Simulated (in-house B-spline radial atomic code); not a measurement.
## RPA and GW calculation, with input and output: Th⁴⁺

System: Th⁴⁺, configuration [Xe] 4f14 5d10 6s2 6p6.
Method: RPA, second-order and SOSEX correlation energies and G0W0 (contour deformation) on a scalar-relativistic (spin-free one-electron X2C) mean field, all electrons, B-spline basis (in-house B-spline radial atomic code).

Input file:
```
Z = 90
electrons = 86.0
configuration = [Xe] 4f14 5d10 6s2 6p6
hamiltonian = x2c
method = pbe,pbe
lmax = 9
rms_radius = 5.7848
spin_polarised = False
box_radius = 11.96
intervals = 67
```

Hardware: 1 CPU thread, shared host.

Launched within a batch (the task file carries these settings):
```bash
python <driver script> task.json out
```

The program writes its results to a structured record and prints no log; tables and figures of this report are taken from that record.

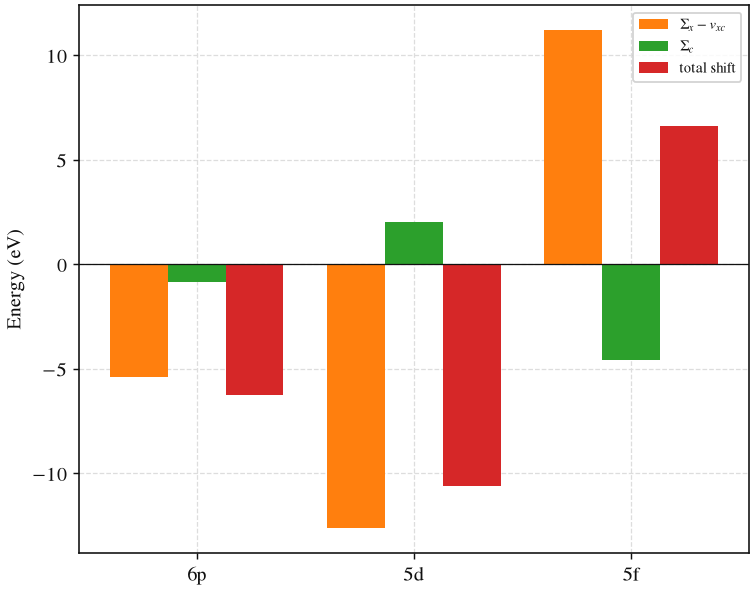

*Parts of the G₀W₀ correction to each level for Th⁴⁺ ([Xe] 4f¹⁴ 5d¹⁰ 6s² 6p⁶). All-electron spherical atom, scalar X2C, PBE start, no spin-orbit coupling, Breit or QED terms; computed with a B-spline radial code. The quasi-particle equation is solved at full frequency; levels of low quasi-particle weight Z are left out. Σ columns are in eV, and Σc holds an estimate for the angular momenta beyond the basis.*

G₀W₀ moves the highest occupied level, 6p, from −55.17 to −61.40 eV (renormalisation factor Z = 0.93). The empty level 5f goes from −35.95 to −29.32 eV.

| Level | Mean field (eV) | Σx − vxc (eV) | Σc (eV) | Z | G₀W₀ (eV) |
| --- | --- | --- | --- | --- | --- |
| 6p | −55.17 | −5.37 | −0.86 | 0.93 | −61.40 |
| 5d | −123.64 | −12.62 | 2.03 | 0.87 | −134.24 |
| 5f | −35.95 | 11.20 | −4.58 | 0.92 | −29.32 |

Key numbers:

| quantity | value |
| --- | --- |
| outcome | converged |
| mean-field total energy | −26453.65285 hartree |
| total energy with exact exchange alone | −26446.23240 hartree |
| exact exchange energy | −457.91811 hartree |
| RPA correlation, extrapolated in the angular momentum of the empty orbitals | −7.87663 hartree |
| RPA correlation, as summed | −7.65744 hartree |
| direct second-order term | −8.89703 hartree |
| second-order exchange term | 2.18610 hartree |
| SOSEX term | 2.06876 hartree |
| wall time | 9.5 s |

Notes:

Limits: spin-orbit coupling, Breit and QED terms are absent.
